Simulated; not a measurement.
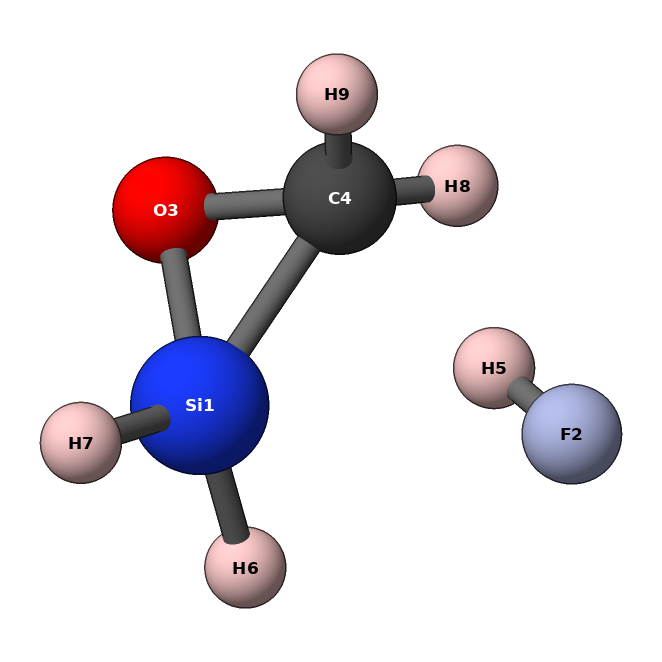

The questions are on Mulliken charges. The geometry was computed by an optimisation with PBE0-D4/def2-TZVP. Level of theory: RKS PBE0-D4/def2-TZVP.

Which atom carries the highest charge (most positive or least negative)?

Answer. H5 (0.39 e).

And the lowest?

Answer. F2 (−0.41 e).

List the Mulliken charges.

```csv
atom,value (e)
Si1,0.32
F2,−0.41
O3,−0.36
C4,−0.28
H5,0.39
H6,0.01
H7,0.01
H8,0.16
H9,0.16
```

Mulliken values depend strongly on the basis set and can even reverse the polarity of a bond.

Run time: the PBE0-D4/def2-TZVP run behind this (9 atoms in its input) took 28 s of wall time on 4 threads of Arm Neoverse V1. The host was shared with other jobs. The program was a development build.
